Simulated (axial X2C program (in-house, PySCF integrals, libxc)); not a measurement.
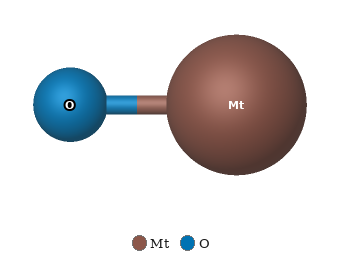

*The molecule at the reference distance of 1.748 Å.*

# Run report: MtO⁻, relativistic diatomic calculation

- system: MtO⁻. The reference is closed-shell MtO⁻; the roots are vertical excitation energies. The distance is the PBE0 minimum at charge −1.
- method: EOM-EE-CCSD, two-component X2C with atomic mean-field Coulomb and Gaunt terms, Mt dyall-acv3z, O dyall-av3z (cores contracted) (axial X2C program (in-house, PySCF integrals, libxc))

### Input
```
{"zs": [109, 8], "q": -1, "bas": ["dyall-acv3z", "dyall-av3z"], "r0": 1.82, "eom": "ee", "thr": -2.0, "nmax": 88}
```

The line is the task of a batch: nuclear charges, charge, bases, a first guess of the distance and further settings. This report covers the levels named above. The log is that of the reference distance 1.748 Å.

Launched within a batch (the task file carries these settings):
```bash
python <driver script> task.json out
```

### The program's output
```
two-component X2C + atomic mean field  HF
basis functions 284  fitting functions 1273  grid points 5077
iter        total energy     max residual
   1     -43924.226586771     2.21e+00
   2     -43924.285177570     1.29e-02
   3     -43924.287002170     1.11e-02
   4     -43924.289448725     3.70e-03
   5     -43924.290205047     1.76e-03
   6     -43924.290548279     1.45e-03
   7     -43924.290880936     9.71e-04
   8     -43924.290998218     6.59e-04
   9     -43924.291062516     2.91e-04
  10     -43924.291070518     1.32e-04
  11     -43924.291071847     8.02e-05
  12     -43924.291072289     3.33e-05
  13     -43924.291072372     1.71e-05
  14     -43924.291072400     8.37e-06
  15     -43924.291072409     2.94e-06
  16     -43924.291072409     1.11e-06
converged
one-electron -59636.36838256  Coulomb 16180.24870556  exact exchange -675.69586382  xc functional 0.00000000  nuclear repulsion 263.98313954  atomic mean-field constant -56.45867113
correlated 16  virtual 344  natural virtual 88  E(MP2) -0.581306974  MP2 remainder -0.112141908
iter   CCSD correlation   residual
   1     -0.419602584   2.79e-01
   2     -0.444519861   1.74e-01
   3     -0.452338454   5.44e-02
   4     -0.453720913   2.51e-02
   5     -0.454089666   1.21e-02
   6     -0.454253679   7.32e-03
   7     -0.454298263   4.08e-03
   8     -0.454297489   2.48e-03
   9     -0.454404945   1.56e-03
  10     -0.454371323   9.25e-04
  11     -0.454397757   5.27e-04
  12     -0.454393011   2.48e-04
  13     -0.454391108   1.27e-04
  14     -0.454390446   7.03e-05
  15     -0.454389342   3.69e-05
  16     -0.454389057   2.00e-05
  17     -0.454388944   1.10e-05
  18     -0.454388922   7.02e-06
  19     -0.454388857   4.62e-06
  20     -0.454388896   2.83e-06
  21     -0.454388840   1.53e-06
  22     -0.454388849   9.47e-07
(T) -0.022542701629079998  T1 0.0542  D1 0.1054  max T2 0.067
EOM-EE-CCSD roots
2*Omega      energy/Eh   energy/eV  one-particle weight
    0       0.06681376      1.8181      0.953
    0       0.08760282      2.3838      0.938
    0       0.09840715      2.6778      0.934
    0       0.09945055      2.7062      0.936
    0       0.10004011      2.7222      0.931
    2       0.05072689      1.3803      0.951
    2       0.05477012      1.4904      0.953
    2       0.08300783      2.2588      0.947
    2       0.09261353      2.5201      0.916
    4       0.06796315      1.8494      0.941
    4       0.07371833      2.0060      0.934
    4       0.09044460      2.4611      0.916
    6       0.07287463      1.9830      0.923
```

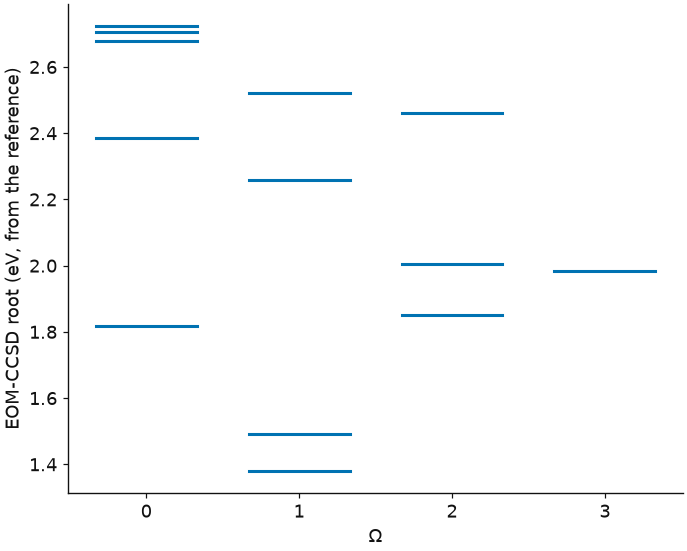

*EOM-CCSD roots by Ω at 1.75 Å.*

The lowest has Ω = 1 and lies at 1.380 eV, with one-particle weight 0.95.

### Summary

- outcome: converged
- HF energy of the reference MtO⁻: −43924.29107 hartree
- MP2 energy of the reference MtO⁻: −43924.87238 hartree
- CCSD energy of the reference MtO⁻ (with the MP2 share of the virtual spinors left out of the coupled-cluster step): −43924.85760 hartree
- CCSD(T) energy of the reference MtO⁻: −43924.88015 hartree
- T1 diagnostic (spinor form; for a closed shell √2 times the usual value): 0.054
- hardware: 1 thread of Arm Neoverse N1, 54 GiB of memory available, shared host
- wall time: 3 min
- peak memory: 1 GiB
